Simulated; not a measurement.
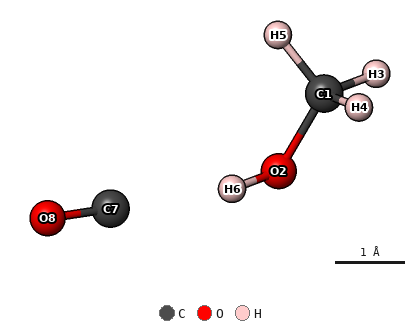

Figure 1. The structure (ball-and-stick view, seen at a tilt; atoms are numbered from 1 in the order of the input). Bond lengths as drawn: C–H 1.09 to 1.10 Å, C–O 1.12 to 1.41 Å and H–O 0.96 Å.

**What a change does: single-point calculation on C₂H₄O₂**

System: C₂H₄O₂, SMILES CO.[C-]#[O+].
Method of the first run: RKS PBE0-D4/def2-TZVPPD.

The geometry comes from this level: PBE0-D4/def2-TZVP. Text and figures count atoms from 1; the logs count them from 0 in places.

### Input, the first run
```yaml
crystal:
  periodic: [false, false, false]
  atoms:
    - {symbol: C, position_ang: [-0.010958, -0.194866, -1.313882]}
    - {symbol: O, position_ang: [-0.389901, -1.063935, -0.275299]}
    - {symbol: H, position_ang: [-0.280816, -0.675636, -2.255170]}
    - {symbol: H, position_ang: [1.070149, -0.004604, -1.328669]}
    - {symbol: H, position_ang: [-0.532756, 0.769912, -1.265538]}
    - {symbol: H, position_ang: [-0.168948, -0.646772, 0.562331]}
    - {symbol: C, position_ang: [0.126907, 0.610688, 2.463568]}
    - {symbol: O, position_ang: [0.186223, 1.205113, 3.412661]}
basis:
  gaussian: {orbitals: "def2-TZVPPD.json"}
hamiltonian: {xc: pbe0, dispersion: d4}
output: {orbitals: {seedname: orbitals}}
```

Launched with:
```bash
dft run in.yaml --threads 4 --pin off --events-out ev --progress --plain --max-ram 9574MiB
```

Hardware: 4 threads of Intel Xeon, 15 GiB of memory available, shared host.

### Output (the first run)
```
Functional definition: PBE0
  parameter a = 0.25
  parameter kappa = 0.804
  parameter beta = 0.06672455060314922
  exchange = (1 - a)*pbe_x(kappa = kappa, mu = beta*pi^2/3) + a*exact_x
  correlation = pbe_c(beta = beta)
952 factors; their error is unknown
mean field evaluation 1: about -6221.8905 eV, gradient 5.9e1 eV
mean field evaluation 2: about -6212.8729 eV, gradient 9.3e1 eV
mean field evaluation 4: about -6227.9655 eV, gradient 5.5e0 eV
mean field evaluation 8: about -6228.0231 eV, gradient 4.7e-1 eV
mean field -6228.02339126 eV, -228.8756381230 hartree, gradient 4.0e-5 eV, S^2 0.000000; 0 other end points of the search recorded, 0 dependent functions left out
reference -6228.02343235 eV, -228.8756396328 hartree; 16, 16 occupied and 206, 206 virtual orbitals, 952 factors
Total energy: -6228.08441770 eV, -228.8778808031 hartree
```

For the second run the input was changed thus:
```diff
-    - {symbol: C, position_ang: [0.126907, 0.610688, 2.463568]}
-    - {symbol: O, position_ang: [0.186223, 1.205113, 3.412661]}
+    - {symbol: C, position_ang: [0.156128, 0.780124, 3.011886]}
+    - {symbol: O, position_ang: [0.215444, 1.374550, 3.960979]}
```

Predict how the results change.

With the same method and basis, the second run lies 0.7 kcal/mol higher. The HOMO goes from −7.73 to −7.84 eV. The LUMO goes from −1.20 to −1.03 eV.

### Output (the second run)
```
Functional definition: PBE0
  parameter a = 0.25
  parameter kappa = 0.804
  parameter beta = 0.06672455060314922
  exchange = (1 - a)*pbe_x(kappa = kappa, mu = beta*pi^2/3) + a*exact_x
  correlation = pbe_c(beta = beta)
952 factors; their error is unknown
mean field evaluation 1: about -6221.8476 eV, gradient 5.9e1 eV
mean field evaluation 2: about -6213.2636 eV, gradient 9.2e1 eV
mean field evaluation 4: about -6227.9470 eV, gradient 5.3e0 eV
mean field evaluation 8: about -6228.0016 eV, gradient 4.7e-1 eV
mean field -6228.00185446 eV, -228.8748466600 hartree, gradient 3.8e-5 eV, S^2 0.000000; 0 other end points of the search recorded, 0 dependent functions left out
reference -6228.00189719 eV, -228.8748482304 hartree; 16, 16 occupied and 206, 206 virtual orbitals, 952 factors
Total energy: -6228.05485970 eV, -228.8767945669 hartree
```

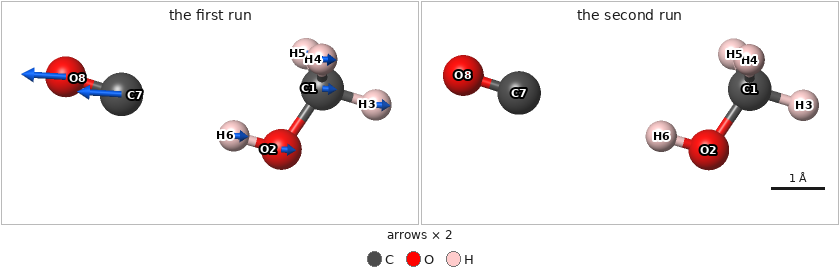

Figure 2. The two input geometries at one scale (ball-and-stick view, seen on its broad side). The blue arrows on the first give the shifts of the atoms after the best rigid fit, magnified 2 times. The largest moves after the best rigid fit, 0.43 Å, are those of C7 and O8. Largest moves by element: O 0.43 Å, C 0.43 Å, H 0.14 Å.

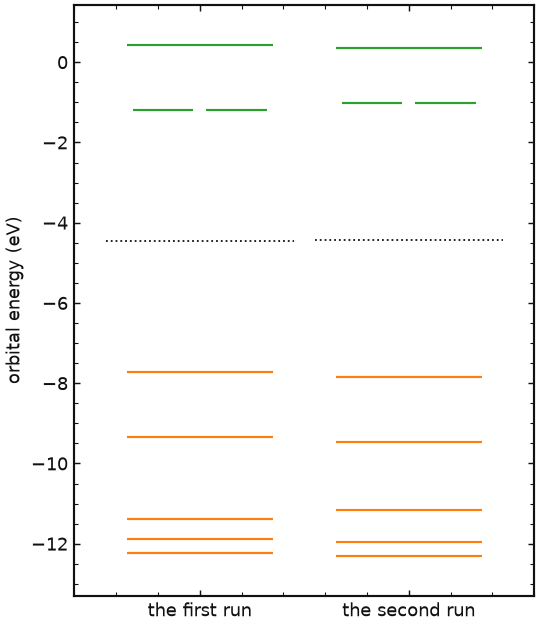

Figure 3. The five highest filled and three lowest empty orbital energies of the two runs; the dotted lines part filled from empty levels. The HOMO–LUMO gap is 6.53 eV in the first run and 6.81 eV in the second run.

### The two runs side by side

| quantity | the first run | the second run |
| --- | --- | --- |
| outcome | converged | converged |
| total energy (hartree) | −228.877881 | −228.876795 |
| HOMO (eV) | −7.73 | −7.84 |
| LUMO (eV) | −1.20 | −1.03 |
| basis functions | 222 | 222 |
| wall time (shared host) | 1.9 s | 1.8 s |
